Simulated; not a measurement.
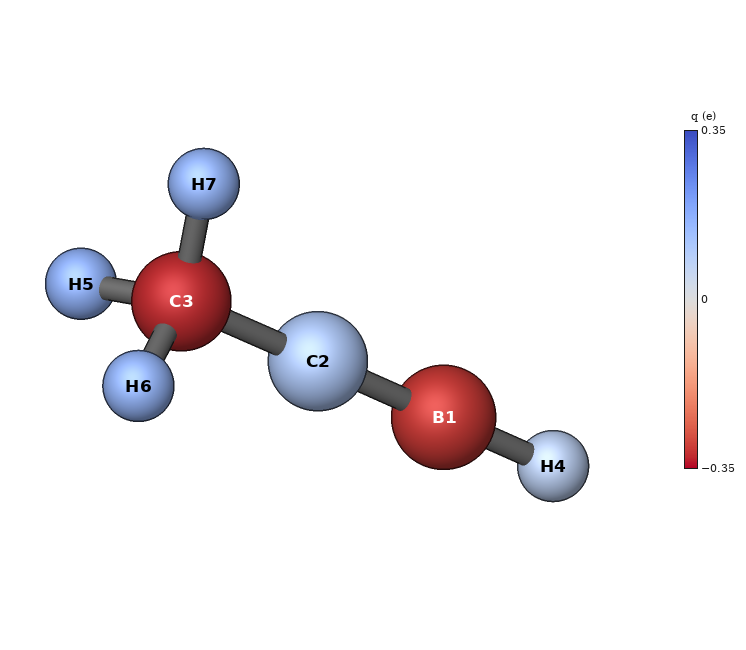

Atoms are coloured by their Mulliken charges. Charge 0, doublet. The geometry was computed by an optimisation with PBE0-D4/def2-TZVP. No frequency run is at hand to confirm it as a minimum. Method: UKS PBE0-D4/def2-TZVP.

Q: Which atom carries the highest charge (most positive or least negative)?

A: H5 (0.16 e).

Q: And the lowest?

A: C3 (−0.32 e).

List the Mulliken charges.

```json
{"atom": "B1", "value (e)": "−0.31"}
{"atom": "C2", "value (e)": "0.10"}
{"atom": "C3", "value (e)": "−0.32"}
{"atom": "H4", "value (e)": "0.07"}
{"atom": "H5", "value (e)": "0.16"}
{"atom": "H6", "value (e)": "0.15"}
{"atom": "H7", "value (e)": "0.15"}
```

Mulliken values depend strongly on the basis set and can even reverse the polarity of a bond.

Run time: the PBE0-D4/def2-TZVP run behind this (7 atoms in its input) took 31 s on 2 threads of Arm Neoverse V1. The host was shared, so the time is rough. The program was a development build.
